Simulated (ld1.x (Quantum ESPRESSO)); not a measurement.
Run report: Re, pseudopotential generation

- system: rhenium (Re, Z = 75), core [Xe], reference valence 4f14 5d6 6s1 6p0, valence charge 21.
- method: TM potential, LDA (PZ), scalar-relativistic, made with ld1.x (Quantum ESPRESSO) 7.5

## Input file
```
 &input
   title='Re', zed=75., rel=1, dft='PZ', iswitch=3,
   config='[Xe] 4f14 5d6 6s1 6p0',
   nld=4, rlderiv=4.40, eminld=-5.0, emaxld=5.0, deld=0.02
 /
 &inputp
   pseudotype=2, tm=.true., lloc=2,
   nlcc=.true., rcore=0.40,
   file_pseudopw='Re.UPF', file_wfcaegen='ae.wfc', file_wfcncgen='nc.wfc', file_beta='beta', file_chi='chi'
 /
4
6S  1  0   1.00   0.00  2.35  2.35  0.0
6P  2  1   0.00   0.00  4.05  4.05  0.0
4F  4  3  14.00   0.00  0.60  0.60  0.0
5D  3  2   6.00   0.00  2.20  2.20  0.0
 &test
   configts(1)='4f14 5d6 6s1 6p0'
 /
```

Hardware: 1 CPU thread, shared host.

Launched with:
```bash
ld1.x < Re.in > Re.out
```

## The program's output
```
     Program LD1 v.7.5
     --------------------------- All-electron run ----------------------------

     Re
     scalar relativistic calculation

     atomic number is 75.00
     dft =PZ   lsd =0 sic =0 latt =0  beta=0.20 tr2=1.0E-14
     Exchange-correlation= PZ
                           (   1   1   0   0   0   0   0)
     mesh =1275 r(mesh) = 100.23444 a.u. xmin = -7.00 dx = 0.01250
     1 Ry =  13.60569312 eV, c = 137.03599908

     n l     nl                  e(Ry)          e(Ha)          e(eV)
     1 0     1S 1( 2.00)     -5262.9255     -2631.4628    -71605.7499
     2 0     2S 1( 2.00)      -912.4446      -456.2223    -12414.4417
     2 1     2P 1( 6.00)      -796.5211      -398.2605    -10837.2213
     3 0     3S 1( 2.00)      -211.0905      -105.5453     -2872.0332
     3 1     3P 1( 6.00)      -176.9158       -88.4579     -2407.0622
     4 0     4S 1( 2.00)       -43.8755       -21.9377      -596.9560
     4 1     4P 1( 6.00)       -32.6618       -16.3309      -444.3864
     3 2     3D 1(10.00)      -138.1186       -69.0593     -1879.1990
     5 0     5S 1( 2.00)        -6.1283        -3.0641       -83.3798
     5 1     5P 1( 6.00)        -3.3233        -1.6617       -45.2161
     4 2     4D 1(10.00)       -18.5947        -9.2974      -252.9941
     4 3     4F 1(14.00)        -2.9707        -1.4853       -40.4182
     5 2     5D 1( 6.00)        -0.3102        -0.1551        -4.2208
     6 0     6S 1( 1.00)        -0.4077        -0.2038        -5.5466
     6 1     6P 1( 0.00)        -0.0871        -0.0435        -1.1847

     final scf error:  6.5E-15 reached in  31 iterations

     Etot =  -33365.144784 Ry,  -16682.572392 Ha, -453955.920930 eV

     Ekin =   36869.320048 Ry,   18434.660024 Ha,  501632.654226 eV
     Encl =  -82627.527448 Ry,  -41313.763724 Ha,-1124204.781973 eV
     Eh   =   13034.817800 Ry,    6517.408900 Ha,  177347.730907 eV
     Exc  =    -641.755184 Ry,    -320.877592 Ha,   -8731.524090 eV

     normalization and overlap integrals

     s(1S/1S) =  1.000000  <r> =   0.0180  <r2> =    0.0004  r(max) =   0.0112
     s(2S/2S) =  1.000000  <r> =   0.0763  <r2> =    0.0069  r(max) =   0.0644
     s(2P/2P) =  1.000000  <r> =   0.0684  <r2> =    0.0057  r(max) =   0.0527
     s(3S/3S) =  1.000000  <r> =   0.1976  <r2> =    0.0446  r(max) =   0.1818
     s(3P/3P) =  1.000000  <r> =   0.1980  <r2> =    0.0455  r(max) =   0.1795
     s(4S/4S) =  1.000000  <r> =   0.4408  <r2> =    0.2194  r(max) =   0.4148
     s(4P/4P) =  1.000000  <r> =   0.4689  <r2> =    0.2501  r(max) =   0.4306
     s(3D/3D) =  1.000000  <r> =   0.1793  <r2> =    0.0377  r(max) =   0.1470
     s(5S/5S) =  1.000000  <r> =   1.0363  <r2> =    1.2072  r(max) =   0.9347
     s(5P/5P) =  1.000000  <r> =   1.2125  <r2> =    1.6693  r(max) =   1.0592
     s(4D/4D) =  1.000000  <r> =   0.5002  <r2> =    0.2899  r(max) =   0.4415
     s(4F/4F) =  1.000000  <r> =   0.5808  <r2> =    0.4201  r(max) =   0.4148
     s(5D/5D) =  1.000000  <r> =   2.0266  <r2> =    5.0797  r(max) =   1.4478
     s(6S/6S) =  1.000000  <r> =   3.1482  <r2> =   11.3634  r(max) =   2.6052
     s(6P/6P) =  1.000000  <r> =   4.8900  <r2> =   28.2822  r(max) =   3.7906

     ------------------------ End of All-electron run ------------------------

     --------------------- Generating NC pseudopotential ---------------------

      Generating local pot.: lloc=2, matching radius rcloc =   2.2000

      Computing core charge for nlcc:

       r > 0.40 : true rho core
       r < 0.40 : rho core = a sin(br)/r    a= 145.41  b=   4.99

      Integrated core pseudo-charge :  30.36

      Wfc   6S  rcut= 2.357  Using Troullier-Martins method

      Wfc   6P  rcut= 4.086  Using Troullier-Martins method

      Wfc   4F  rcut= 0.596  Using Troullier-Martins method

     ------------------- End of pseudopotential generation -------------------

     --------------------------- All-electron run ----------------------------

     Re
     scalar relativistic calculation

     atomic number is 75.00
     dft =PZ   lsd =0 sic =0 latt =0  beta=0.20 tr2=1.0E-14
     Exchange-correlation= PZ
                           (   1   1   0   0   0   0   0)
     mesh =1275 r(mesh) = 100.23444 a.u. xmin = -7.00 dx = 0.01250
     1 Ry =  13.60569312 eV, c = 137.03599908

     n l     nl                  e(Ry)          e(Ha)          e(eV)
     1 0     1S 1( 2.00)     -5262.9255     -2631.4628    -71605.7499
     2 0     2S 1( 2.00)      -912.4446      -456.2223    -12414.4417
     2 1     2P 1( 6.00)      -796.5211      -398.2605    -10837.2213
     3 0     3S 1( 2.00)      -211.0905      -105.5453     -2872.0332
     3 1     3P 1( 6.00)      -176.9158       -88.4579     -2407.0622
     4 0     4S 1( 2.00)       -43.8755       -21.9377      -596.9560
     4 1     4P 1( 6.00)       -32.6618       -16.3309      -444.3864
     3 2     3D 1(10.00)      -138.1186       -69.0593     -1879.1990
     5 0     5S 1( 2.00)        -6.1283        -3.0641       -83.3798
     5 1     5P 1( 6.00)        -3.3233        -1.6617       -45.2161
     4 2     4D 1(10.00)       -18.5947        -9.2974      -252.9941
     4 3     4F 1(14.00)        -2.9707        -1.4853       -40.4182
     5 2     5D 1( 6.00)        -0.3102        -0.1551        -4.2208
     6 0     6S 1( 1.00)        -0.4077        -0.2038        -5.5466
     6 1     6P 1( 0.00)        -0.0871        -0.0435        -1.1847

     final scf error:  6.5E-15 reached in  31 iterations

     Etot =  -33365.144784 Ry,  -16682.572392 Ha, -453955.920930 eV

     Ekin =   36869.320048 Ry,   18434.660024 Ha,  501632.654226 eV
     Encl =  -82627.527448 Ry,  -41313.763724 Ha,-1124204.781973 eV
     Eh   =   13034.817800 Ry,    6517.408900 Ha,  177347.730907 eV
     Exc  =    -641.755184 Ry,    -320.877592 Ha,   -8731.524090 eV

     normalization and overlap integrals

     s(1S/1S) =  1.000000  <r> =   0.0180  <r2> =    0.0004  r(max) =   0.0112
     s(2S/2S) =  1.000000  <r> =   0.0763  <r2> =    0.0069  r(max) =   0.0644
     s(2P/2P) =  1.000000  <r> =   0.0684  <r2> =    0.0057  r(max) =   0.0527
     s(3S/3S) =  1.000000  <r> =   0.1976  <r2> =    0.0446  r(max) =   0.1818
     s(3P/3P) =  1.000000  <r> =   0.1980  <r2> =    0.0455  r(max) =   0.1795
     s(4S/4S) =  1.000000  <r> =   0.4408  <r2> =    0.2194  r(max) =   0.4148
     s(4P/4P) =  1.000000  <r> =   0.4689  <r2> =    0.2501  r(max) =   0.4306
     s(3D/3D) =  1.000000  <r> =   0.1793  <r2> =    0.0377  r(max) =   0.1470
     s(5S/5S) =  1.000000  <r> =   1.0363  <r2> =    1.2072  r(max) =   0.9347
     s(5P/5P) =  1.000000  <r> =   1.2125  <r2> =    1.6693  r(max) =   1.0592
     s(4D/4D) =  1.000000  <r> =   0.5002  <r2> =    0.2899  r(max) =   0.4415
     s(4F/4F) =  1.000000  <r> =   0.5808  <r2> =    0.4201  r(max) =   0.4148
     s(5D/5D) =  1.000000  <r> =   2.0266  <r2> =    5.0797  r(max) =   1.4478
     s(6S/6S) =  1.000000  <r> =   3.1482  <r2> =   11.3634  r(max) =   2.6052
     s(6P/6P) =  1.000000  <r> =   4.8900  <r2> =   28.2822  r(max) =   3.7906

     ------------------------ End of All-electron run ------------------------

     Computing logarithmic derivative in   4.37664

       Warning: n=4, l=3 expected 0 nodes, found 1
       Setting wfc to zero for this iteration
       (This warning will only be printed once per wavefunction)

 %%%%%%%%%%%%%%%%%%%%%%%%%%%%%%%%%%%%%%%%%%%%%%%%%%%%%%%%%%%%%%%%%%%%%%%%%%%%%%
     Error in routine run_pseudo (1):
     Errors in PS-KS equation
 %%%%%%%%%%%%%%%%%%%%%%%%%%%%%%%%%%%%%%%%%%%%%%%%%%%%%%%%%%%%%%%%%%%%%%%%%%%%%%

     stopping ...
```

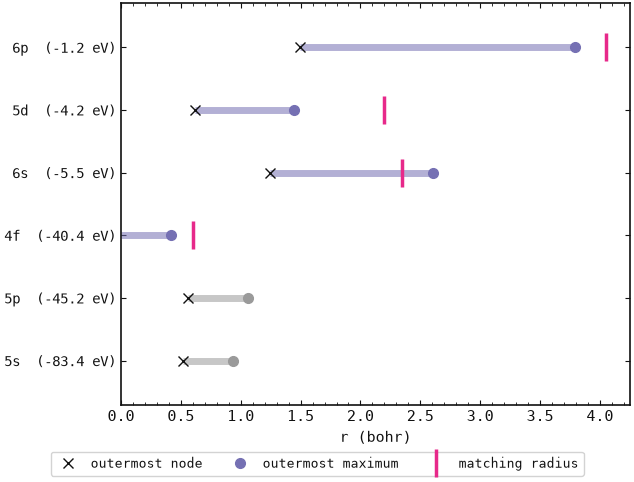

Fig. 1: Outer shells of the all-electron reference atom: each bar runs from the outermost node (or the nucleus) to the outermost maximum of u(r); the tick is the radius chosen for the pseudo-wave. Shells without a tick have no pseudo-wave of their own. Levels, nodes and maxima are from ld1.x, scalar-relativistic.

- Radii against the shells: 4f: 0.60 bohr, outside the maximum; 6s: 2.35 bohr, between node and maximum; 5d: 2.20 bohr, outside the maximum; 6p: 4.05 bohr, outside the maximum.

## Outcome

- outcome: ended with an error
- wall time: 1 s

## What went wrong

The generator stopped with the message “run_pseudo: Errors in PS-KS equation”. In words: the pseudo-atom solver did not find the valence states with the expected number of nodes, which is the usual sign of a ghost state.
